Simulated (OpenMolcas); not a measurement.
**CH7AlSi (SMILES [CH3][AlH][SiH3]): the HOMO–LUMO gap, rung by rung**

CH7AlSi: 10 atoms, total charge 0, spin state singlet. SMILES: `[CH3][AlH][SiH3]`. The shape is that of a PBE0-D4/def2-TZVP optimisation.

Each level gives the HOMO–LUMO gap (eV). The values are calculated.

| level | kind | program | value (eV) | CPU time |
| --- | --- | --- | --- | --- |
| HF/cc-pVDZ | Hartree–Fock | OpenMolcas | 10.88 | 4.3 s |
| revPBE/cc-pVDZ | GGA | OpenMolcas | 3.83 | 21 s |
| M06-L/cc-pVDZ | meta-GGA | OpenMolcas | 4.42 | 27 s |
| TPSS/cc-pVDZ | meta-GGA | OpenMolcas | 4.07 | 27 s |
| r2SCAN/cc-pVDZ | meta-GGA | OpenMolcas | 4.27 | 25 s |
| M06-2X/cc-pVDZ | hybrid meta-GGA | OpenMolcas | 7.19 | 23 s |
| PBE0/cc-pVDZ | global hybrid | OpenMolcas | 5.60 | 20 s |
| B2PLYP/cc-pVDZ | double hybrid | OpenMolcas | 7.57 | 13 s |

The values span 3.83 to 10.88 eV. Orbital gaps aren't excitation energies, and those of double hybrids come from the SCF part alone; they tend to grow with the share of exact exchange. Times are those of the runs behind each value, whatever else they computed, on shared processors: orders of magnitude only.

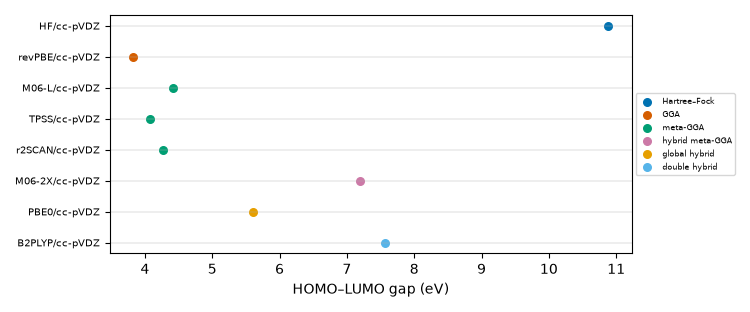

The values of the table, level by level.

Hardware for the timed runs behind this: one thread of AMD EPYC 9R45 (Zen 5). The hosts were shared with other jobs.
